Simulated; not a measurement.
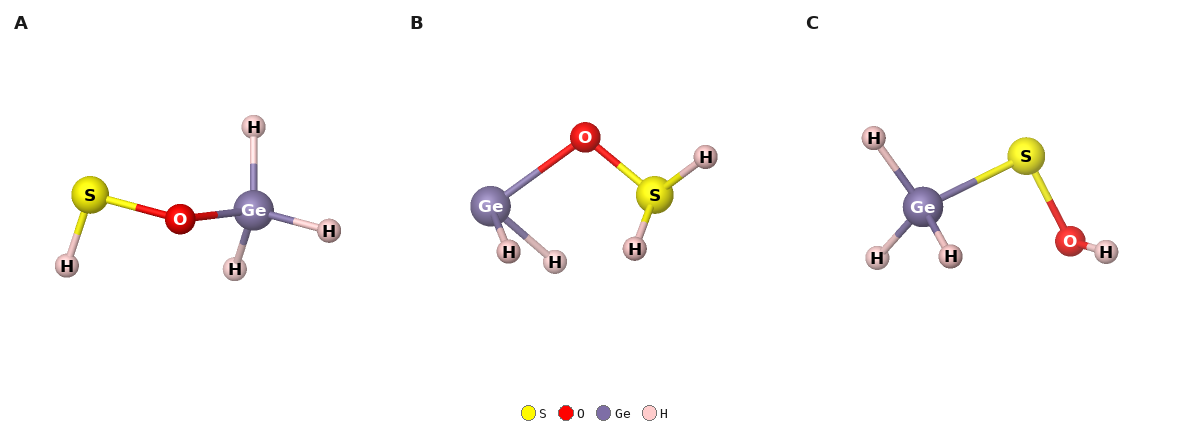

3 stationary structures of one formula. Geometries: PBE-D4/def2-SVP. Electronic energies: PBE-D4/def2-SVP, without zero-point energy. No frequency run is at hand to confirm each as a minimum. Each is one conformer, not always the lowest.

Question: Which structure is the most stable?

Answer: C is lowest (C1); A lies 5.0 kcal/mol above it (C1), B lies 45.9 kcal/mol above it (C1).

Run times: 3 timed runs behind this (inputs of 7 atoms) took 9 to 33 s of wall time each, on 2 threads of Arm Neoverse V2. The hosts were shared, so the times are rough. The program was a development build.
